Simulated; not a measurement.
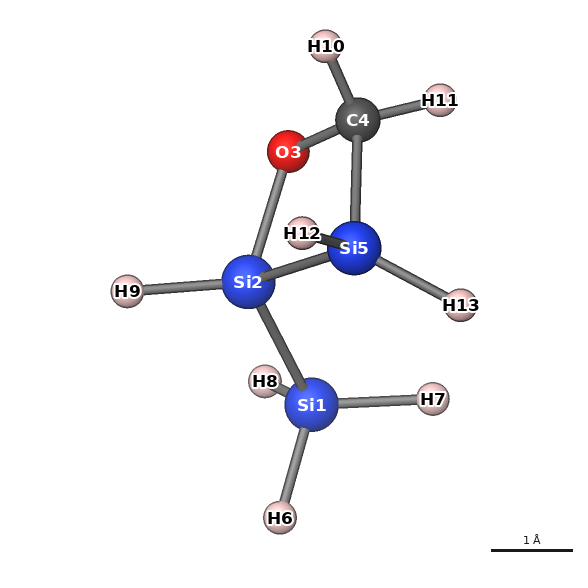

Atoms carry their numbers in the input. The computed structure is the end point of a PBE-D4/def2-SVP optimisation. No frequency run is at hand to confirm it as a minimum.

Describe the coordination of atom 4.

C4 has 4 neighbours (O3 at 1.45, Si5 at 1.95, H10 at 1.11, H11 at 1.11 Å); the arrangement is tetrahedral.

Describe the coordination of atom 1.

Si1 has 4 neighbours (Si2 at 2.35, H6 at 1.51, H7 at 1.51, H8 at 1.51 Å); the arrangement is tetrahedral.

Describe the coordination of atom 3.

O3 has 2 neighbours (Si2 at 1.72, C4 at 1.45 Å); the arrangement is bent.

What is the dihedral angle Si1–Si2–Si5–C4?

109° in size, that is anticlinal.

Run time: a run of the calculation behind this (13 atoms in its input) took 22 s on 4 threads of Arm Neoverse V1. The host was shared with other jobs. The program was a development build.
